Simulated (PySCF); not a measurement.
# C₆H₁₀OS: a tour of settings, part 2 of 2

PySCF 2.14.0. Atoms count from 0. The steps go on from the part before.

### Step 4. Spin-spin couplings: PBE0/6-31G*

What the job is given:

```
{"job": {"kind": "j", "xc": "PBE0", "basis": "6-31G*"}, "charge": 0, "multiplicity": 1}
C      2.523543    -0.341511    -0.993106
C      1.976486     0.252017     0.050432
C      0.725982     1.072894    -0.005230
C     -0.382852     0.434208     0.806117
C     -0.808016    -0.979129     0.407419
C     -2.312328    -0.736015     0.448555
S     -2.090581     1.117297     0.399556
O     -2.068641     1.529860    -1.001183
H      2.100066    -0.254651    -1.980415
H      3.422116    -0.928868    -0.910614
H      2.419301     0.151411     1.033313
H      0.925078     2.074274     0.387507
H      0.382364     1.174943    -1.037846
H     -0.231286     0.540291     1.880103
H     -0.473045    -1.204729    -0.604737
H     -0.450686    -1.768876     1.069911
H     -2.776575    -1.008908     1.392041
H     -2.889685    -1.118190    -0.386803
```

Level: PBE0/6-31G* indirect spin-spin coupling, non-relativistic, gas phase.

Log:

```text
coarse grid: 15432 points
cycle   1  E = -707.3672710591  dE =  1.347e+00  |g| = 8.838e-01  |ddm| = 4.129e+00
cycle   2  E = -706.5493774631  dE =  8.179e-01  |g| = 2.129e+00  |ddm| = 4.120e+00
cycle   3  E = -707.5166530070  dE = -9.673e-01  |g| = 2.685e-01  |ddm| = 3.457e+00
cycle   4  E = -707.5325761472  dE = -1.592e-02  |g| = 1.173e-01  |ddm| = 4.634e-01
cycle   5  E = -707.5360237274  dE = -3.448e-03  |g| = 2.817e-02  |ddm| = 1.615e-01
cycle   6  E = -707.5362208528  dE = -1.971e-04  |g| = 8.317e-03  |ddm| = 3.638e-02
cycle   7  E = -707.5362372216  dE = -1.637e-05  |g| = 2.798e-03  |ddm| = 9.779e-03
cycle   8  E = -707.5362392674  dE = -2.046e-06  |g| = 6.291e-04  |ddm| = 3.492e-03
final grid: 143928 points
cycle   9  E = -707.4553786216  dE = -2.237e-05  |g| = 1.125e-02  |ddm| = 3.134e-02
cycle  10  E = -707.4553229662  dE =  5.566e-05  |g| = 1.883e-02  |ddm| = 3.590e-02
cycle  11  E = -707.4554100813  dE = -8.712e-05  |g| = 3.427e-03  |ddm| = 2.575e-02
cycle  12  E = -707.4554125719  dE = -2.491e-06  |g| = 3.291e-04  |ddm| = 3.799e-03
cycle  13  E = -707.4554125958  dE = -2.392e-08  |g| = 1.247e-04  |ddm| = 4.664e-04
cycle  14  E = -707.4554125992  dE = -3.329e-09  |g| = 4.014e-05  |ddm| = 1.450e-04
cycle  15  E = -707.4554125995  dE = -3.620e-10  |g| = 1.679e-05  |ddm| = 6.006e-05
converged SCF energy = -707.4554125995

Indirect spin-spin couplings (Hz)
  i      j    bonds     total        FC       PSO       DSO        SD
  0 C    1 C    1     89.069    97.180    -8.260     0.149         -
  0 C    2 C    2     -1.141    -0.840    -0.273    -0.028         -
  0 C    3 C    3      5.072     4.996     0.099    -0.024         -
  0 C    8 H    1    162.144   161.319     0.119     0.707         -
  0 C    9 H    1    161.439   160.612     0.170     0.657         -
  0 C   10 H    2     -3.328    -1.640    -1.166    -0.522         -
  0 C   11 H    3      8.729     8.948     0.154    -0.374         -
  0 C   12 H    3      5.600     5.854    -0.350     0.096         -
  0 C   13 H    4     -0.316    -0.246     0.187    -0.257         -
  0 C   14 H    5      0.269     0.134    -0.138     0.272         -
  0 C   15 H    5      0.163     0.121     0.052    -0.010         -
  1 C    2 C    1     56.104    56.948    -1.087     0.244         -
  1 C    3 C    2     -4.843    -4.785    -0.132     0.074         -
  1 C    4 C    3      2.113     2.080    -0.022     0.055         -
  1 C    6 S    3      0.781     0.775     0.017    -0.011         -
  1 C    7 O    4     -0.259    -0.293     0.018     0.015         -
  1 C    8 H    2     -5.722    -3.871    -1.372    -0.479         -
  1 C    9 H    2     -5.371    -3.591    -1.263    -0.517         -
  1 C   10 H    1    156.638   155.705    -0.021     0.953         -
  1 C   11 H    2     -9.420    -9.371    -0.012    -0.037         -
  1 C   12 H    2     -4.495    -4.232    -0.234    -0.029         -
  1 C   13 H    3      1.643     1.621    -0.053     0.076         -
  2 C    3 C    1     50.691    51.274    -0.878     0.295         -
  2 C    4 C    2     -0.543    -0.523    -0.061     0.041         -
  2 C    5 C    3      2.871     2.904     0.015    -0.048         -
  2 C    6 S    2      0.382     0.323     0.048     0.010         -
  2 C    7 O    3     -0.851    -0.885     0.060    -0.025         -
  2 C    8 H    3      6.785     6.881    -0.170     0.075         -
  2 C    9 H    3     10.526    10.770     0.189    -0.432         -
  2 C   10 H    2      2.955     3.104    -0.008    -0.141         -
  2 C   11 H    1    145.841   144.049     0.730     1.062         -
  2 C   12 H    1    152.149   150.545     0.448     1.156         -
  2 C   13 H    2     -2.810    -2.791    -0.019    -0.000         -
  2 C   14 H    3      4.981     4.820    -0.126     0.287         -
  2 C   15 H    3      1.043     1.079     0.136    -0.172         -
  2 C   16 H    4     -0.762    -0.619     0.185    -0.328         -
  2 C   17 H    4      1.632     1.735     0.144    -0.247         -
  3 C    4 C    1     48.074    47.391     0.390     0.293         -
  3 C    5 C    2     -3.434    -3.270    -0.248     0.085         -
  3 C    6 S    1     -1.938    -3.944     1.944     0.061         -
  3 C    7 O    2     -6.966    -5.165    -1.816     0.015         -
  3 C    8 H    4     -1.928    -1.927     0.054    -0.054         -
  3 C    9 H    4     -1.917    -1.871     0.156    -0.202         -
  3 C   10 H    3      1.980     1.847    -0.022     0.154         -
  3 C   11 H    2     -6.234    -6.262    -0.082     0.110         -
  3 C   12 H    2     -5.478    -5.641    -0.021     0.184         -
  3 C   13 H    1    153.539   152.002     0.228     1.309         -
  3 C   14 H    2     -4.714    -5.003     0.177     0.112         -
  3 C   15 H    2     -3.499    -3.715     0.216     0.001         -
  3 C   16 H    3      1.028     1.100    -0.005    -0.067         -
  3 C   17 H    3      5.869     6.115     0.111    -0.357         -
  4 C    5 C    1     44.264    43.482     0.529     0.253         -
  4 C    6 S    2      2.380     2.821    -0.455     0.015         -
  4 C    7 O    3      0.926     0.695     0.211     0.019         -
  4 C   11 H    3      8.232     8.350     0.242    -0.360         -
  4 C   12 H    3      1.350     1.238    -0.021     0.133         -
  4 C   13 H    2     -2.529    -2.709     0.180    -0.001         -
  4 C   14 H    1    153.674   152.116     0.439     1.119         -
  4 C   15 H    1    147.683   146.143     0.510     1.030         -
  4 C   16 H    2     -3.280    -3.441     0.244    -0.083         -
  4 C   17 H    2     -3.064    -3.207     0.255    -0.112         -
  5 C    6 S    1     -3.949    -5.606     1.605     0.052         -
  5 C    7 O    2     -7.584    -6.114    -1.496     0.026         -
  5 C   11 H    4     -0.518    -0.379     0.209    -0.348         -
  5 C   12 H    4     -0.543    -0.473     0.028    -0.098         -
  5 C   13 H    3      0.888     0.926     0.044    -0.082         -
  5 C   14 H    2     -4.504    -4.678     0.179    -0.005         -
  5 C   15 H    2     -3.424    -3.635     0.319    -0.108         -
  5 C   16 H    1    148.772   147.257     0.499     1.016         -
  5 C   17 H    1    160.945   159.676     0.256     1.013         -
  6 S   10 H    4     -0.161    -0.118     0.012    -0.055         -
  6 S   11 H    3     -0.019    -0.029    -0.003     0.013         -
  6 S   12 H    3      1.073     1.070    -0.038     0.041         -
  6 S   13 H    2      4.657     4.324     0.309     0.023         -
  6 S   14 H    3     -0.468    -0.099    -0.335    -0.034         -
  6 S   15 H    3      1.796     2.085    -0.184    -0.105         -
  6 S   16 H    2      4.419     4.134     0.282     0.004         -
  6 S   17 H    2      0.099    -0.208     0.328    -0.020         -
  7 O   10 H    5     -0.193    -0.236    -0.088     0.131         -
  7 O   11 H    4     -0.211    -0.063    -0.142    -0.005         -
  7 O   12 H    4     -0.293    -0.039     0.067    -0.321         -
  7 O   13 H    3      0.409     0.169    -0.082     0.322         -
  7 O   16 H    3     -0.480    -0.742    -0.067     0.329         -
  7 O   17 H    3     -0.394     0.021    -0.384    -0.031         -
  8 H    9 H    2     -3.754    -2.429     2.030    -3.355         -
  8 H   10 H    3     15.408    17.218     1.398    -3.208         -
  8 H   11 H    4     -3.489    -2.994     0.578    -1.073         -
  8 H   13 H    5     -0.298     0.142     0.697    -1.137         -
  8 H   14 H    6      0.671     0.094    -0.908     1.484         -
  8 H   15 H    6     -0.260    -0.076     0.199    -0.383         -
  8 H   16 H    7     -0.296     0.013     0.454    -0.763         -
  9 H   10 H    3     10.282    10.993    -0.102    -0.609         -
  9 H   11 H    4     -3.200    -2.531     0.885    -1.554         -
  9 H   12 H    4     -0.878    -0.177     0.764    -1.466         -
  9 H   13 H    5     -0.253     0.093     0.521    -0.867         -
  9 H   15 H    6     -0.199    -0.085     0.087    -0.201         -
  9 H   16 H    7     -0.291     0.004     0.444    -0.739         -
  9 H   17 H    7     -0.271    -0.022     0.365    -0.614         -
 10 H   11 H    3      4.056     4.230     0.114    -0.287         -
 10 H   12 H    3     10.023    11.077     1.512    -2.565         -
 10 H   13 H    4      0.230    -0.193    -0.660     1.083         -
 10 H   14 H    5     -0.222    -0.017     0.273    -0.478         -
 10 H   15 H    5      0.242     0.098    -0.284     0.428         -
 10 H   16 H    6     -0.230    -0.010     0.401    -0.622         -
 10 H   17 H    6     -0.360     0.009     0.611    -0.979         -
 11 H   12 H    2    -16.024   -15.479     0.917    -1.462         -
 11 H   13 H    3      4.936     4.789    -0.247     0.395         -
 11 H   14 H    4     -0.773    -0.273     0.917    -1.416         -
 11 H   15 H    4     -0.748    -0.217     0.938    -1.469         -
 11 H   16 H    5     -0.469     0.099     0.725    -1.293         -
 11 H   17 H    5     -0.750    -0.116     0.816    -1.450         -
 12 H   13 H    3     10.243    11.135     1.423    -2.315         -
 12 H   14 H    4      0.301    -0.410    -1.204     1.915         -
 12 H   15 H    4     -0.727    -0.261     0.760    -1.225         -
 12 H   16 H    5     -0.407     0.267     0.757    -1.431         -
 12 H   17 H    5     -0.346    -0.149     0.132    -0.329         -
 13 H   14 H    3      8.622     9.492     1.376    -2.246         -
 13 H   15 H    3      7.569     7.427    -0.296     0.438         -
 13 H   16 H    4      0.226     0.163    -0.181     0.244         -
 13 H   17 H    4     -2.199    -1.281     1.125    -2.043         -
 14 H   15 H    2    -16.481   -15.797     1.025    -1.709         -
 14 H   16 H    3      9.474    10.417     1.377    -2.320         -
 14 H   17 H    3      9.686     9.529    -0.368     0.524         -
 15 H   16 H    3      8.396     8.353    -0.153     0.196         -
 15 H   17 H    3      1.089     1.753     0.909    -1.573         -
 16 H   17 H    2    -15.879   -15.123     1.357    -2.113         -
```

Wall time 42 s (1 thread of Arm Neoverse N1, shared host); peak memory 0.79 GiB.

This basis has no tight s functions, so the Fermi-contact terms are rough.

Couplings of 1 Hz or more over one to four bonds, nine at most for each number (isotopes 13C, 1H, 17O, 33S):

| pair | bonds | J (Hz) | Fermi contact (Hz) | dihedral (°) |
| --- | --- | --- | --- | --- |
| C0–H8 | 1 | 162.1 | 161.3 | – |
| C0–H9 | 1 | 161.4 | 160.6 | – |
| C5–H17 | 1 | 160.9 | 159.7 | – |
| C1–H10 | 1 | 156.6 | 155.7 | – |
| C4–H14 | 1 | 153.7 | 152.1 | – |
| C3–H13 | 1 | 153.5 | 152.0 | – |
| C2–H12 | 1 | 152.1 | 150.5 | – |
| C5–H16 | 1 | 148.8 | 147.3 | – |
| C4–H15 | 1 | 147.7 | 146.1 | – |
| H14–H15 | 2 | -16.5 | -15.8 | – |
| H11–H12 | 2 | -16.0 | -15.5 | – |
| H16–H17 | 2 | -15.9 | -15.1 | – |
| C1–H11 | 2 | -9.4 | -9.4 | – |
| C5–O7 | 2 | -7.6 | -6.1 | – |
| C3–O7 | 2 | -7.0 | -5.2 | – |
| C3–H11 | 2 | -6.2 | -6.3 | – |
| C1–H8 | 2 | -5.7 | -3.9 | – |
| C3–H12 | 2 | -5.5 | -5.6 | – |
| H8–H10 | 3 | 15.4 | 17.2 | -180 |
| C2–H9 | 3 | 10.5 | 10.8 | -180 |
| H9–H10 | 3 | 10.3 | 11.0 | -1 |
| H12–H13 | 3 | 10.2 | 11.1 | -165 |
| H10–H12 | 3 | 10.0 | 11.1 | 176 |
| H14–H17 | 3 | 9.7 | 9.5 | 19 |
| H14–H16 | 3 | 9.5 | 10.4 | 150 |
| C0–H11 | 3 | 8.7 | 8.9 | -124 |
| H13–H14 | 3 | 8.6 | 9.5 | -151 |
| H8–H11 | 4 | -3.5 | -3.0 | – |
| H9–H11 | 4 | -3.2 | -2.5 | – |
| H13–H17 | 4 | -2.2 | -1.3 | – |
| C3–H8 | 4 | -1.9 | -1.9 | – |
| C3–H9 | 4 | -1.9 | -1.9 | – |
| C2–H17 | 4 | 1.6 | 1.7 | – |

The spin-dipole term was not solved, so all couplings lack that part.

The response was solved for the nuclei of C, H alone, so couplings that need other nuclei can be missing.

Quadrupole couplings from the field gradients of the same density:

| atom | isotope | eQq/h (MHz) | η |
| --- | --- | --- | --- |
| S6 | 33S | 27.4 | 0.21 |
| O7 | 17O | -9.089 | 0.45 |

Shifts (BLYP/cc-pVDZ, unscaled) and these couplings together give the proton spectrum at 600 MHz below.

1H NMR δ 5.82 (m, 1H), 5.42 (dt, J = 15.4, 3.6 Hz, 1H), 5.14 (dt, J = 10.3, 3.5 Hz, 1H), 3.22 (m, 1H), 2.71 (m, 1H), 2.63 (m, 1H), 2.61 (m, 1H), 2.59 (m, 1H), 2.11 (m, 1H), 1.89 (m, 1H).

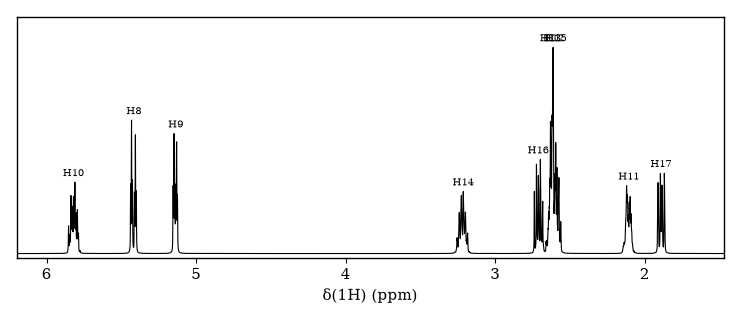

Simulated proton spectrum at 600 MHz, by exact diagonalisation of each spin system; lines 1.2 Hz wide, exchangeable protons uncoupled.

### Step 5. TDDFT and polarisability: PBE0/6-31G

The job, as its differences from that of step 4:

```diff
@@ -1,2 +1,2 @@
-{"job": {"kind": "j", "xc": "PBE0", "basis": "6-31G*"}, "charge": 0, "multiplicity": 1}
+{"job": {"kind": "uv", "xc": "PBE0", "basis": "6-31G", "nstates": 3, "ntriplets": 0, "tda": false, "scf": {"conv": 1e-06, "aux": "def2-qzvpp-jkfit"}}, "charge": 0, "multiplicity": 1}
 C      2.523543    -0.341511    -0.993106
```

With the program's defaults for keys left out, this is: TDDFT PBE0/6-31G, vertical, gas phase, core orbitals frozen in the response.

Log:

```text
final grid: 143928 points
cycle   1  E = -707.0880570620  dE =  1.548e+00  |g| = 8.984e-01  |ddm| = 4.251e+00
cycle   2  E = -705.6463518162  dE =  1.442e+00  |g| = 2.636e+00  |ddm| = 6.127e+00
cycle   3  E = -707.2462645841  dE = -1.600e+00  |g| = 3.127e-01  |ddm| = 5.310e+00
cycle   4  E = -707.2697944122  dE = -2.353e-02  |g| = 1.486e-01  |ddm| = 6.884e-01
cycle   5  E = -707.2757462379  dE = -5.952e-03  |g| = 2.639e-02  |ddm| = 2.064e-01
cycle   6  E = -707.2759097859  dE = -1.635e-04  |g| = 1.003e-02  |ddm| = 3.785e-02
cycle   7  E = -707.2759342771  dE = -2.449e-05  |g| = 3.763e-03  |ddm| = 1.574e-02
cycle   8  E = -707.2759381211  dE = -3.844e-06  |g| = 6.523e-04  |ddm| = 5.337e-03
cycle   9  E = -707.2759382327  dE = -1.117e-07  |g| = 1.509e-04  |ddm| = 1.255e-03
converged SCF energy = -707.2759382327

Static polarisability (au): isotropic 77.653, principal 66.709 72.992 93.257

Singlet excitations
state   eV       nm        f      main configurations
  1   4.9119    252.4   0.03387   H->L 0.88, H->L+1 0.10
  2   5.8353    212.5   0.00127   H->L+1 0.64, H-1->L 0.14, H->L+2 0.12
  3   6.2971    196.9   0.05837   H-1->L 0.52, H->L+1 0.18, H->L+2 0.14
```

Run time: 17 s. Hardware: 1 thread of Arm Neoverse N1, shared host; peak memory 0.6 GiB.

This run: HOMO -6.13 eV, LUMO 0.16 eV; lowest singlet 4.91 eV.

### Step 6. TDDFT and polarisability: TPSS/pcseg-1

The job, as its differences from that of step 5:

```diff
@@ -1,2 +1,2 @@
-{"job": {"kind": "uv", "xc": "PBE0", "basis": "6-31G", "nstates": 3, "ntriplets": 0, "tda": false, "scf": {"conv": 1e-06, "aux": "def2-qzvpp-jkfit"}}, "charge": 0, "multiplicity": 1}
+{"job": {"kind": "uv", "xc": "TPSS", "basis": "pcseg-1", "nstates": 25, "ntriplets": 5, "tda": false, "scf": {"max_cycle": 3}}, "charge": 0, "multiplicity": 1}
 C      2.523543    -0.341511    -0.993106
```

Method: TDDFT TPSS/pcseg-1, vertical, gas phase, core orbitals frozen in the response.

Log:

```text
final grid: 143928 points
cycle   1  E = -707.7808417110  dE =  1.079e+00  |g| = 9.553e-01  |ddm| = 4.536e+00
cycle   2  E = -705.6728403153  dE =  2.108e+00  |g| = 3.040e+00  |ddm| = 5.758e+00
cycle   3  E = -707.8986442212  dE = -2.226e+00  |g| = 5.316e-01  |ddm| = 5.443e+00
SCF not converged, last energy = -707.8986442212
```

Wall time 17 s (1 thread of Arm Neoverse N1, shared host); peak memory 0.52 GiB.

Why it failed: The cap of 3 cycles ended the SCF at a gradient of 5.3e-01. Cure: raise the cap. Numbers printed on the way are no properties of the molecule.

### Step 7. Comparing the runs: electronic excitations

Excitations and ground-state properties, with basis size and wall time:

| run | lowest singlet (eV) | brightest (eV) | f | gap (eV) | α (Å³) | μ (D) | functions | time |
| --- | --- | --- | --- | --- | --- | --- | --- | --- |
| WP04/def2-SVPD | 4.95 | 6.15 | 0.073 | 5.46 | 13.21 | 3.86 | 250 | 2.4 min |
| PBE0/6-31G | 4.91 | 6.30 | 0.058 | 6.29 | 11.51 | 4.26 | 96 | 17 s |

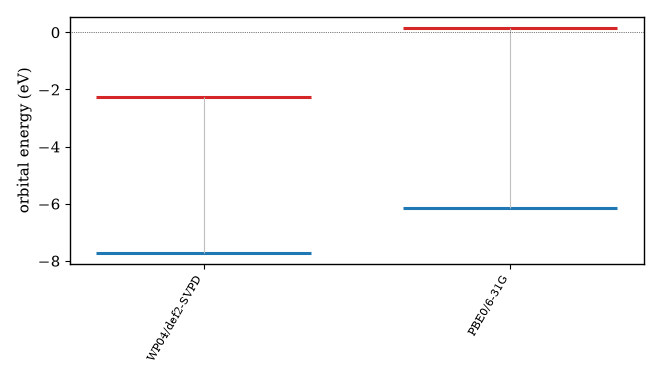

HOMO (blue) and LUMO (red) run by run.

### Step 8. What came out

The summary covers parts 1 to 2.

| quantity | value |
| --- | --- |
| 13C shifts against TMS (BLYP/cc-pVDZ) | 130.4, 112.9, 56.7, 47.3, 37.1, 30.9 ppm |
| 1H shifts against TMS (BLYP/cc-pVDZ) | 5.82, 5.42, 5.14, 3.22, 2.71, 2.63, 2.61, 2.59, 2.11, 1.89 ppm |
| 17O shifts against H2O (BLYP/cc-pVDZ) | 102.9 ppm |
| shieldings of S (BLYP/cc-pVDZ) | S6 180.6 ppm |
| lowest singlet (WP04/def2-SVPD) | 4.95 eV (251 nm), f = 0.030 |
| brightest single state of those computed | state 4, 6.15 eV, f = 0.073 |
| lowest triplet | 4.30 eV |
| largest coupling of the table (PBE0/6-31G*) | 1J(C,H) C0–H8, 162.1 Hz |
| range of the lowest singlet | 4.91 to 4.95 eV |
| property runs in this session | 5, of which 1 failed and 0 gave unsound results |

In words: Single values in the summary come from the first sound run of each kind (BLYP/cc-pVDZ; WP04/def2-SVPD; PBE0/6-31G*), which need not be the best level. At BLYP/cc-pVDZ: The widest tensor belongs to O7: span 552 ppm, with a paramagnetic part of -161 ppm. The first singlet state (HOMO→LUMO 0.97) lies at 4.95 eV and is weak; of the 6 states computed, the strongest absorption comes from state 4 at 6.15 eV (the last state computed absorbs too, and its partners may lie past the list). The lowest triplet lies 0.64 eV below the lowest singlet (triplets in Tamm-Dancoff, singlets in full TDDFT). Of the pairs tabulated at PBE0/6-31G*, C0–H8 couples most strongly (162.1 Hz; Fermi contact 161.3 Hz). Couplings across rotatable bonds belong to this one conformer; where others are populated, the observed values are averages. The lowest singlet runs from 4.91 eV (PBE0/6-31G) to 4.95 eV (WP04/def2-SVPD), while the orbital gap spans 5.46 to 6.29 eV. The lowest state need not be the same one in every run. The runs solved for a few states only, so the brightest column depends on that window. Couplings from bases without tight functions are rough.
